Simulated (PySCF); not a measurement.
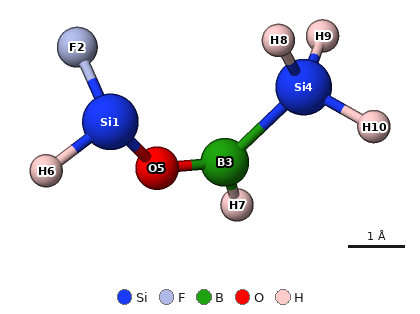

Fig. 1: The input geometry (ball-and-stick view, seen at a tilt; atoms are numbered from 1 in the order of the input).

**BSi$_{2}$H$_{5}$OF: EPR calculation**

- system: BSi$_{2}$H$_{5}$OF, multiplicity 2
- method: UKS B3LYP, IGLO-III on B F O Si, pcH-1 on H, non-relativistic, mean-field spin-orbit, GIAO (PySCF 2.14.0)

### The input
```
{"job": {"kind": "epr"}, "charge": 0, "multiplicity": 2}
Si    -1.119485     1.372917     1.152873
F      0.004696     2.539638     1.067787
B     -0.414363    -0.280244    -1.010251
Si     1.162590    -1.257680    -0.159087
O     -1.164499     0.635678    -0.352406
H     -2.454792     2.025590     1.330808
H     -0.728700    -0.502412    -2.162272
H      1.377435    -0.857716     1.271487
H      2.420765    -0.965764    -0.918205
H      0.940275    -2.738987    -0.200924
```

The first line tells a small driver script what to run in PySCF; the rest is the geometry in Å.

Launched with:
```bash
OMP_NUM_THREADS=1 python <driver script> task.json out
```

### What the program printed
```
UKS, coarse grid
  cycle   1  E = -781.98826422  |g| = 6.73e-01
  cycle   2  E = -781.48444559  |g| = 1.35e+00
  cycle   3  E = -782.13294588  |g| = 1.20e-01
  cycle   4  E = -782.13582345  |g| = 9.66e-02
  cycle   5  E = -782.13862678  |g| = 1.12e-02
  cycle   6  E = -782.13866874  |g| = 2.32e-03
  cycle   7  E = -782.13867203  |g| = 7.66e-04
UKS, final grid
  cycle   1  E = -782.13857126  |g| = 6.56e-04
  cycle   2  E = -782.13857116  |g| = 8.99e-04
  cycle   3  E = -782.13857147  |g| = 2.04e-04
  cycle   4  E = -782.13857149  |g| = 3.38e-05
  cycle   5  E = -782.13857149  |g| = 2.06e-05
E = -782.13857149 Eh   <S^2> = 0.7519 (exact 0.7500)
g shifts (ppm)      1          2          3
  rmc          -179       -179       -179
  gc             63         28         32
  oz_so       -1872       -105        471
  total       -1988       -256        324
hyperfine (MHz)  atom isotope    a_iso     a_fc   dipolar eigenvalues
    0  29Si    -823.62    -824.80   -135.90     66.13     69.77
    1   19F     183.66     182.74   -116.27   -109.90    226.17
    2   11B      -0.97      -0.97     -1.15     -0.99      2.14
    3  29Si       2.20       2.19     -2.17      0.65      1.52
    4   17O     -12.83     -12.81    -30.89     15.28     15.61
    5    1H     246.85     246.85     -5.54     -1.21      6.75
    6    1H       9.44       9.44     -1.57     -1.06      2.63
    7    1H      14.04      14.04     -3.11     -2.30      5.41
    8    1H      -0.47      -0.47     -0.84     -0.64      1.48
    9    1H       0.11       0.11     -0.83     -0.74      1.57
```

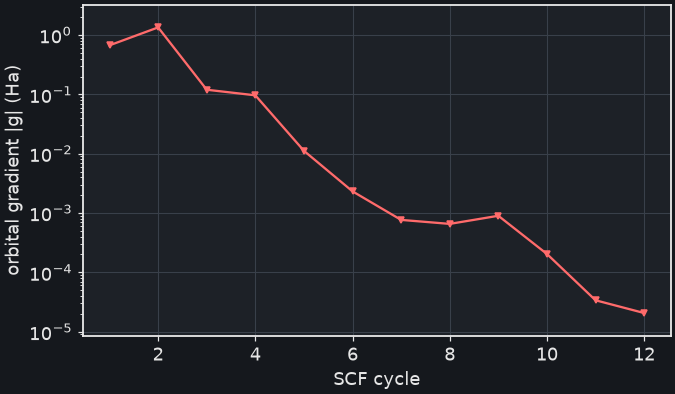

Fig. 2: Convergence of the self-consistent field: orbital gradient |g| against the SCF cycle. All cycles printed in the log are drawn one after another.

### Summary

```csv
quantity,value
outcome,converged
total energy,−782.138571 hartree
⟨S²⟩,0.752
isotropic g,2.0017
hardware,"1 CPU thread, shared host"
wall time,39 s
peak memory,0.84 GiB
```

Hardware: one thread of Arm Neoverse V1. The machine was shared with other jobs.
